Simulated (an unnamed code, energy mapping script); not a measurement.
# Spin model of VN in the zinc-blende structure from collinear orders, part 3 of 3

How strongly do the moments of VN in the zinc-blende structure couple under PBE+U with a computed U? The plan is to run several orders and fit a Heisenberg model.

PBE with U on V d by linear response, ortho-atomic projectors; plane waves, U on orthogonalised atomic orbitals unless named otherwise, collinear spin, no spin–orbit coupling.

So far. Step 10 (Run 7 (parallel; cell D, 6 atoms)): The run ends ferromagnetic. For each magnetic atom its energy differs from the parallel run of the first cell by 0.36 meV, an error that one common reference would have brought in. Step 11 (Order 8: uncompensated ++−, cell D of 6 atoms): The run ends ferrimagnetic, 124.90 meV a magnetic atom above the parallel order of its cell.

## 12. Order 9: parallel, cell E of 6 atoms

Level of this step: PBE with U = 5.66 eV on V d, ortho-atomic projectors (unnamed code).

A new cell needs its own zero of energy.

This run holds the same structure in another cell (b 4.593 → 3.248 Å, c 5.625 → 7.955 Å, α 114.1 → 90.0°, β 106.8 → 90.0°, γ 90.0 → 120.0°).

The input, input.yaml:

```yaml
crystal:
  lattice:
    - [0.0, 2.296510482, 2.296510482]
    - [-2.296510482, 0.0, -2.296510482]
    - [-4.593020964, -4.593020964, 4.593020964]
  atoms:
    - { symbol: V, position: [0.0, 0.0, 0.0], spin: 2.0 }
    - { symbol: V, position: [0.333333333, 0.666666667, 0.666666667], spin: 2.0 }
    - { symbol: V, position: [0.666666667, 0.333333333, 0.333333333], spin: 2.0 }
    - { symbol: "N", position: [0.333333333, 0.666666667, 0.916666667] }
    - { symbol: "N", position: [0.666666667, 0.333333333, 0.583333333] }
    - { symbol: "N", position: [0.0, 0.0, 0.25] }
magnetization:
  spin_polarized: true
kpoints:
  mp_grid: { grid: [9, 9, 4] }
hamiltonian:
  xc: pbe
  hubbard:
    sites:
      - { species: V, l: d, u_eff: 5.66 }
      - { site: 0, l: d, u_eff: 5.66, starting_ns: [{ spin: up, occupation_matrix: v1_major }, { spin: down, occupation_matrix: v1_minor }] }
      - { site: 1, l: d, u_eff: 5.66, starting_ns: [{ spin: up, occupation_matrix: v1_major }, { spin: down, occupation_matrix: v1_minor }] }
      - { site: 2, l: d, u_eff: 5.66, starting_ns: [{ spin: up, occupation_matrix: v1_major }, { spin: down, occupation_matrix: v1_minor }] }
    projectors: ortho-atomic
    occupation_matrices:
      v1_major:
        matrix:
          - [0.952, 0.0, 0.0, 0.0, 0.0]
          - [0.0, 0.325, 0.0, 0.0, 0.0]
          - [0.0, 0.0, 0.325, 0.0, 0.0]
          - [0.0, 0.0, 0.0, 0.952, 0.0]
          - [0.0, 0.0, 0.0, 0.0, 0.325]
      v1_minor:
        matrix:
          - [0.062, 0.0, 0.0, 0.0, 0.0]
          - [0.0, 0.152, 0.0, 0.0, 0.0]
          - [0.0, 0.0, 0.152, 0.0, 0.0]
          - [0.0, 0.0, 0.0, 0.062, 0.0]
          - [0.0, 0.0, 0.0, 0.0, 0.152]
scf:
  occupations: { method: fermi_dirac, width: 0.05 }
output:
  eigenvalues: true
```

The run is started by

```
$ dft run input.yaml --threads 4 --pin off --max-ram 8192MiB --backend cpu --events-out ev --progress --plain --runs-dir out
```

Numbers of over 12 decimals in the logs are rounded to 6 here.

Log:

```text
[...]
Crystal: 6 atoms, lattice volume = 72.670 Å³
Basis set: ecut = 420 eV, 1407 PW (Γ)
Bands: 36, of which v1, the nominal top of the filled ones, is band 27 counted from 1 (26 counted from 0)
Symmetry: 18 space group operations
[...]
k-points: 43 of 324 (time reversal used)
[...]
Starting moments: Σ|m| = 6 μB on 3 of 6 sites
[...]
k-point 0 ↑: bands = [... 23 lower, 8.0330, 8.8088, 8.8088, 9.9072, 9.9072, 9.9072, 9.9072, 14.0339, ... 5 higher]
  k-point 1 ↑: bands = [... 23 lower, 7.9946, 8.8754, 8.8754, 9.4670, 9.4670, 10.2866, 10.2866, 13.6791, ... 5 higher]
  k-point 2 ↑: bands = [... 23 lower, 7.8691, 9.0975, 9.0975, 9.0975, 9.0975, 10.4418, 10.4418, 13.4335, ... 5 higher]
  k-point 42 ↓: bands = [... 23 lower, 9.1987, 13.8093, 13.8093, 13.8093, 15.6393, 15.6393, 15.6393, 16.5352, ... 5 higher]
Occupation matrices written to <dir>
[key lines of the parts left out:]
SCF converged after 14 iterations
Magnetization: 6.0000 μB (30.0000 up, 24.0000 down)
Free energy (F): -9880.730224 eV
Fermi energy:    11.405618 eV
```

Elapsed: 6.7 s, on 4 threads of Arm Neoverse V2, shared host; peak memory 0.47 GiB.

The run ends ferromagnetic. For each magnetic atom its energy differs from the parallel run of the first cell by 0.18 meV, an error that one common reference would have brought in.

## 13. Run 10 (uncompensated ++−; cell E, 6 atoms)

This order reverses 4 of the 12 neighbours at 3.25 Å, 4 of the 6 neighbours at 4.59 Å and 12 of the 24 neighbours at 5.62 Å, counted for an average magnetic atom.

input.yaml, as its differences from that of step 12:

```diff
@@ -8,3 +8,3 @@
     - { symbol: V, position: [0.333333333, 0.666666667, 0.666666667], spin: 2.0 }
-    - { symbol: V, position: [0.666666667, 0.333333333, 0.333333333], spin: 2.0 }
+    - { symbol: V, position: [0.666666667, 0.333333333, 0.333333333], spin: -2.0 }
     - { symbol: "N", position: [0.333333333, 0.666666667, 0.916666667] }
@@ -23,3 +23,3 @@
       - { site: 1, l: d, u_eff: 5.66, starting_ns: [{ spin: up, occupation_matrix: v1_major }, { spin: down, occupation_matrix: v1_minor }] }
-      - { site: 2, l: d, u_eff: 5.66, starting_ns: [{ spin: up, occupation_matrix: v1_major }, { spin: down, occupation_matrix: v1_minor }] }
+      - { site: 2, l: d, u_eff: 5.66, starting_ns: [{ spin: up, occupation_matrix: v1_minor }, { spin: down, occupation_matrix: v1_major }] }
     projectors: ortho-atomic
```

Log:

```text
[...]
Crystal: 6 atoms, lattice volume = 72.670 Å³
Basis set: ecut = 420 eV, 1407 PW (Γ)
Bands: 36, of which v1, the nominal top of the filled ones, is band 27 counted from 1 (26 counted from 0)
Symmetry: 6 space group operations
[...]
k-points: 43 of 324 (time reversal used)
[...]
Starting moments: Σ|m| = 6 μB on 3 of 6 sites
[...]
k-point 1 ↑: bands = [... 23 lower, 8.4108, 9.3925, 9.3925, 10.1444, 10.1444, 14.2384, 14.5727, 15.5378, ... 5 higher]
  k-point 2 ↑: bands = [... 23 lower, 8.4826, 9.2593, 9.2593, 10.2273, 10.2273, 14.0476, 15.2072, 15.4044, ... 5 higher]
  k-point 42 ↓: bands = [... 23 lower, 9.2271, 10.7745, 11.0106, 12.7200, 13.2398, 13.6331, 14.9437, 14.9793, ... 5 higher]
Occupation matrices written to <dir>
[key lines of the parts left out:]
SCF converged after 20 iterations
Magnetization: 2.0000 μB (28.0000 up, 26.0000 down)
Free energy (F): -9880.484617 eV
Fermi energy:    11.609038 eV
```

Elapsed: 9.4 s, on 4 threads; peak memory 0.49 GiB.

The run ends ferrimagnetic, 81.45 meV a magnetic atom above the parallel order of its cell.

## 14. The fit

Each energy difference is a sum of couplings weighted by the pairs that the order reverses. A few near shells are fitted to the differences by least squares. Energies are those extrapolated to zero occupation width, not the free energies F.

The orders side by side; each is measured from the parallel order in the same cell and on the same mesh:

```tsv
order	atoms	energy (meV a magnetic atom)	moments (μB)	moments kept as typed	opposed neighbours at 3.25, 4.59, 5.62 Å
parallel in cell A	4	0.00	1.68	yes	0, 0, 0
compensated +− in cell A	4	113.37	1.54	yes	6, 6, 12
parallel in cell B	4	0.00	1.68	yes	0, 0, 0
compensated +− in cell B	4	149.15	1.51	yes	8, 0, 16
parallel in cell C	6	0.00	1.68	yes	0, 0, 0
uncompensated ++− in cell C	6	106.43	1.50 to 1.58	yes	5.33, 1.33, 16
parallel in cell D	6	0.00	1.68	yes	0, 0, 0
uncompensated ++− in cell D	6	124.90	1.47 to 1.57	yes	6.67, 2.67, 8
parallel in cell E	6	0.00	1.68	yes	0, 0, 0
uncompensated ++− in cell E	6	81.45	1.54 to 1.61	yes	4, 4, 12
```

Couplings from the energies, with E = −Σ J e·e over ordered pairs:

```tsv
pair	distance (Å)	neighbours	J (meV)
V–V	3.25	12	8.57
V–V	4.59	6	0.155
V–V	5.62	24	0.369
V–V	6.50	12	0.290
```

These orders cannot tell some unfitted shells from fitted ones: the value at 3.25 Å holds J(3.25) + 4 J(8.59); other unfitted shells add to the values wholly or in part.

Adding the shell at 7.26 Å gives 8.5, 0.13, 0.36, 0.30 and 0.036 meV and a mean-field temperature of 899 K, an exact solve that tests nothing.

In mean field these couplings order at 899 K, at q = 0 (the pattern repeats with the chemical cell).

## 15. Ordering temperature by Monte Carlo

Mean field ignores fluctuations and overstates the ordering temperature, so the model is also sampled. The heat capacity peaks where order sets in.

Classical unit spins with these couplings on 8×8×8 copies of a cell that holds the lowest order (512 spins), heat-bath sweeps, cooled from random directions, 831 sweeps to settle and 2493 measured at each temperature, averaged over 4 runs.

```tsv
T (K)	order along the lowest pattern	net moment	heat capacity (k_B a spin)
108	0.95	0.95	1.03
184	0.91	0.91	1.08
299	0.85	0.85	1.18
376	0.81	0.81	1.26
452	0.75	0.75	1.33
567	0.65	0.65	1.63
644	0.55	0.55	1.88
682	0.49	0.49	2.11
720	0.41	0.41	2.13
797	0.22	0.22	1.11
912	0.12	0.12	0.36
988	0.10	0.10	0.24
```

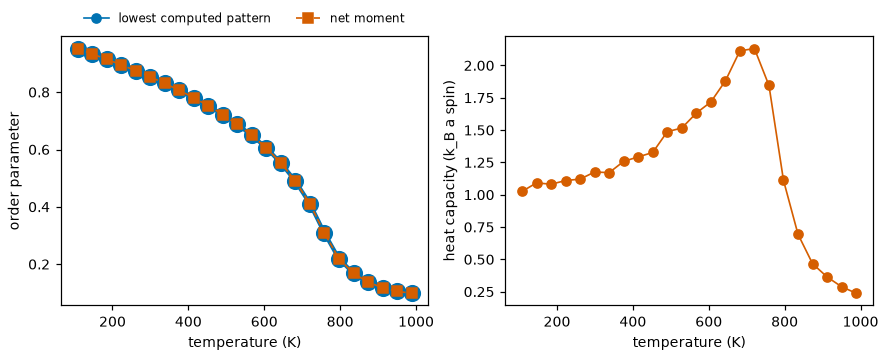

Order parameter and heat capacity against temperature.

The smoothed heat capacity peaks at 700 K.

## 16. Comparison

The first set of orders, under PBE+U (3.2 eV), took 6.1 min of CPU time summed over its finished orders (seed run apart), these 6.2 min, beside 11 min for the response run.

```tsv
quantity	this set	first set
J at 3.25 Å, meV	8.57	14.1
J at 4.59 Å, meV	0.155	0.575
J at 5.62 Å, meV	0.369	1.20
J at 6.50 Å, meV	0.290	-0.196
ordering temperature, mean field, K	899	1539
heat-capacity peak, Monte Carlo, K	700	1209
```

The coupling that led in the first set goes from 14.1 to 8.57 meV.

## 17. Results

| Quantity | Value |
| --- | --- |
| lowest order tried | parallel |
| largest fitted value (a combination of shells), V–V at 3.25 Å | 8.57 meV |
| ordering temperature, mean field | 899 K |
| heat-capacity peak, Monte Carlo | 700 K |

What this shows: Of the orders tried, VN in the zinc-blende structure prefers parallel moments under PBE+U (5.66 eV, computed), and the heat capacity of the fitted model peaks near 700 K (Monte Carlo, classical spins). The coupling at 3.25 Å is 0.61 times that of the first set, at 2.8 times the CPU time. The largest fitted value is 8.6 meV, at 3.25 Å. It is a combination of shells that these orders cannot split, so neither its size nor its sign can be laid on that pair alone. The orders also reverse pairs at 7.26 Å, which are not fitted, so the fitted values hold their part too. With 5 differences for 4 couplings the fit misses by 0.45 meV at most, a small part of the spread. In the fitted orders moments change by up to 13 % against the parallel run of the same cell, so the mapping is rough. Monte Carlo puts the peak at 0.78 of the mean-field temperature, since mean field leaves out fluctuations. In tests on simple cubic and body-centred models such peaks lay 5 to 6 % under the bulk value. The cell was built from a prototype and relaxed; a distortion that needs a larger cell, or another structure that the compound may prefer, is not captured.

[Logs and program files are shortened in this print: banners, set-up blocks, solver, clock and traceback lines can be left out without a mark of their own.]

[Logs are printed without paths, hosts, clocks, repeated set-up lines and the standing remarks that a program may print on its own settings, such as how far it seeks lower states.]

[Hosts, paths, dates, database ids (printed as entryN), source tags and the programs' standing remarks are cut or masked in the printed files.]

[Where a cell is said to come from a database of computed structures, the database is the Materials Project.]
